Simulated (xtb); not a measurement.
# GFN2-xTB run of C3H4BrF (SMILES F[C@@H]1C[C@@H]1Br)

What is the energy change on altering one bond length of C3H4BrF at GFN2-xTB? 

The calculation is run with xtb 6.7.1.

10 further runs of the same task are left out: 10 set aside as unsound or not needed.

## Step 1: The molecule

The species is C3H4BrF (9 atoms), meant as a singlet with charge 0. As SMILES, `F[C@@H]1C[C@@H]1Br`. Geometry: relaxed at GFN2-xTB.

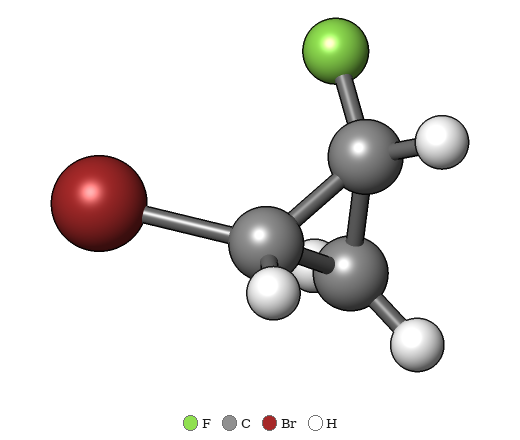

Viewed from a chosen angle; fluorine green, carbon grey, bromine red, hydrogen white.

## Step 2: Energy and gradient at GFN2-xTB

File coord:

```
$coord
      1.688545881398      1.146912579558     -2.979739050571  f
      1.370675049975      0.800053349383     -0.462567160786  c
      0.280284178804     -1.655740235875      0.411506760899  c
     -1.253417543942      0.723084804327      0.589821318018  c
     -4.097417566981      1.160235148736     -1.626751837123  br
      2.863350818555      1.743820370543      0.576215289921  h
     -0.233683532571     -2.992060064904     -1.043204409838  h
      0.990481050961     -2.503943806913      2.124467903827  h
     -1.608799438939      1.577600060621      2.410251185654  h
$end
```

On the command line:

```
$ xtb coord --json --gfn 2 --grad > xtb.out 2> xtb.err
```

Output:

```text
* xtb version 6.7.1
[...]
          :  # basis functions                  30          :
[...]
          :  # electrons                        30          :
[...]
          :  Hamiltonian                  GFN2-xTB          :
[...]
          :  net charge                          0          :
          :  unpaired electrons                  0          :
[...]
   *** convergence criteria satisfied after 12 iterations ***
[...]
         ::                     SUMMARY                     ::
         :::::::::::::::::::::::::::::::::::::::::::::::::::::
         :: total energy             -17.240943855244 Eh    ::
         :: gradient norm              0.000251457657 Eh/a0 ::
         :: HOMO-LUMO gap              5.007677832339 eV    ::
         ::.................................................::
         :: SCC energy               -17.377758630022 Eh    ::
         :: -> isotropic ES            0.017366704152 Eh    ::
         :: -> anisotropic ES          0.001983947746 Eh    ::
         :: -> anisotropic XC         -0.001496168165 Eh    ::
         :: -> dispersion             -0.004948401256 Eh    ::
         :: repulsion energy           0.136814774778 Eh    ::
         :: add. restraining           0.000000000000 Eh    ::
         :: total charge              -0.000000000000 e     ::
         :::::::::::::::::::::::::::::::::::::::::::::::::::::
[...]
        15        2.0000           -0.4111357             -11.1876 (HOMO)
        16                         -0.2271069              -6.1799 (LUMO)
[...]
     #   Z          covCN         q      C6AA      α(0)
     1   9 f        0.784    -0.222    11.466     4.000
     2   6 c        3.691     0.149    18.355     6.131
     3   6 c        3.836    -0.078    21.969     6.668
     4   6 c        3.796     0.046    19.800     6.336
     5  35 br       0.976    -0.146   189.021    22.167
     6   1 h        0.925     0.050     2.323     2.383
     7   1 h        0.926     0.084     1.934     2.174
     8   1 h        0.926     0.057     2.231     2.336
     9   1 h        0.926     0.060     2.204     2.322
[...]
molecular dipole:
                 x           y           z       tot (Debye)
 q only:        0.428      -0.357       1.031
   full:        0.933      -0.379       1.463       4.514
molecular quadrupole (traceless):
[...]
          | TOTAL ENERGY              -17.240943855244 Eh   |
          | GRADIENT NORM               0.000251457657 Eh/α |
          | HOMO-LUMO GAP               5.007677832339 eV   |
           -------------------------------------------------
[...]
```

Standard error:

```text
normal termination of xtb
```

Run time: 0.029 s. Hardware: 1 thread of Intel Xeon 6975P-C (Granite Rapids), shared host.

## Step 3: The distorted shape at the same level

File xtb.inp:

```
$chrg 0
$spin 0
$end
```

File struc.xyz:

```xyz
9

F      0.78078800     0.74158300    -1.84876300
C      0.61257800     0.55803300    -0.51673300
C      0.03556800    -0.74151700    -0.05419300
C     -0.77603200     0.51730300     0.04016700
Br    -2.28101200     0.74863300    -1.13279300
H      1.40246800     1.05745300     0.03296700
H     -0.23641200    -1.44866700    -0.82399300
H      0.52414000    -1.32503000     1.12422000
H     -0.96409200     0.96949300     1.00349700
```

On the command line:

```
$ xtb struc.xyz --json --gfn2 --grad --input xtb.inp > xtb.out
```

Output:

```text
* xtb version 6.7.1
[...]
          :  # basis functions                  30          :
[...]
          :  # electrons                        30          :
[...]
          :  Hamiltonian                  GFN2-xTB          :
[...]
          :  net charge                          0          :
          :  unpaired electrons                  0          :
[...]
   *** convergence criteria satisfied after 12 iterations ***
[...]
         ::                     SUMMARY                     ::
         :::::::::::::::::::::::::::::::::::::::::::::::::::::
         :: total energy             -17.205992783147 Eh    ::
         :: gradient norm              0.105723214313 Eh/a0 ::
         :: HOMO-LUMO gap              4.881111931390 eV    ::
         ::.................................................::
         :: SCC energy               -17.325873439532 Eh    ::
         :: -> isotropic ES            0.016951530455 Eh    ::
         :: -> anisotropic ES          0.002544011969 Eh    ::
         :: -> anisotropic XC         -0.000056499165 Eh    ::
         :: -> dispersion             -0.005117634272 Eh    ::
         :: repulsion energy           0.119880656385 Eh    ::
         :: add. restraining           0.000000000000 Eh    ::
         :: total charge              -0.000000000000 e     ::
         :::::::::::::::::::::::::::::::::::::::::::::::::::::
[...]
        15        2.0000           -0.4130379             -11.2393 (HOMO)
        16                         -0.2336603              -6.3582 (LUMO)
[...]
     #   Z          covCN         q      C6AA      α(0)
     1   9 F        0.784    -0.221    11.453     3.998
     2   6 C        3.691     0.150    18.337     6.128
     3   6 C        3.441    -0.059    24.448     7.507
     4   6 C        3.796     0.048    19.780     6.333
     5  35 Br       0.976    -0.142   188.912    22.161
     6   1 H        0.925     0.052     2.296     2.370
     7   1 H        0.926     0.090     1.874     2.141
     8   1 H        0.531     0.020     3.858     3.308
     9   1 H        0.926     0.062     2.176     2.307
[...]
molecular dipole:
                 x           y           z       tot (Debye)
 q only:        0.388      -0.302       0.960
   full:        0.892      -0.330       1.406       4.314
molecular quadrupole (traceless):
[...]
          | TOTAL ENERGY              -17.205992783147 Eh   |
          | GRADIENT NORM               0.105723214313 Eh/α |
          | HOMO-LUMO GAP               4.881111931390 eV   |
           -------------------------------------------------
[...]
```

Standard error:

```text
normal termination of xtb
```

Run time: 0.029 s. Hardware: 1 thread of Intel Xeon 6975P-C (Granite Rapids), shared host.

## Step 4: Summary of results

Level: GFN2-xTB.

| quantity | value |
| --- | --- |
| first shape: total energy | -17.24094 Eh |
| first shape: dipole moment | 4.51 D |
| first shape: HOMO energy | -11.19 eV |
| first shape: LUMO energy | -6.18 eV |
| first shape: HOMO–LUMO gap | 5.01 eV |
| first shape: dispersion energy | -12.99 kJ/mol |
| first shape: largest force on an atom | 0.008 eV/Å |
| first shape: mean polarisability (D4 model) | 54.5 bohr³ |
| distorted shape: total energy | -17.20599 Eh |
| distorted shape: dipole moment | 4.31 D |
| distorted shape: HOMO energy | -11.24 eV |
| distorted shape: LUMO energy | -6.36 eV |
| distorted shape: HOMO–LUMO gap | 4.88 eV |
| distorted shape: dispersion energy | -13.44 kJ/mol |
| distorted shape: largest force on an atom | 4.251 eV/Å |
| distorted shape: mean polarisability (D4 model) | 56.3 bohr³ |
| energy change with the C3–H8 bond stretched from 1.079 to 1.403 Å | 0.951 eV |

With the C3–H8 bond stretched from 1.079 to 1.403 Å the energy rises by 0.95 eV (91.8 kJ/mol). Mulliken charges (first shape) run from -0.22 on F1 to +0.15 on C2.
